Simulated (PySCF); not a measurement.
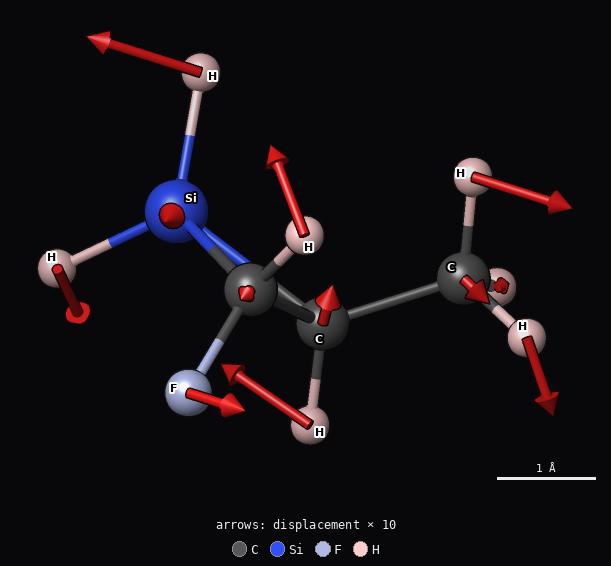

This is a relaxation of C₃H₇FSi. The starting structure is drawn; red arrows show the displacements, magnified 10 times. The two geometries are superimposed by the best rigid fit.

Style: ball-and-stick. Shown from a free direction.

The start comes from GFN2-xTB.

Level of theory: PBE0-D3(BJ)/def2-SVP geometry optimisation, gas phase (PySCF 2.14.0, density-fitted response routines). 

**Which element moves most?**

Hydrogen: up to 0.13 Å, against 0.07 Å for fluorine.

**What did the optimiser do to the structure, and how much energy did it gain?**

After 9 geometry steps the energy has fallen by 1.94 kcal/mol. Largest force component: 0.98 eV/Å at the start, 0.0068 eV/Å at the end. The atom that moves furthest after the best rigid fit is an H atom (0.13 Å). Largest moves by element: H 0.13 Å, F 0.07 Å, C 0.05 Å, Si 0.04 Å. Some distances before and after: H–Si 1.450 → 1.486 Å, C–Si 1.897 → 1.878 Å, C–F 1.376 → 1.364 Å, C–H 1.088 → 1.100 Å. Bond angles that change, for instance: Si–C–H 116.6° → 108.9°, Si–C–H 123.6° → 117.3°, C–C–Si 123.7° → 127.9°. The run took about 40 core-seconds on a shared host.
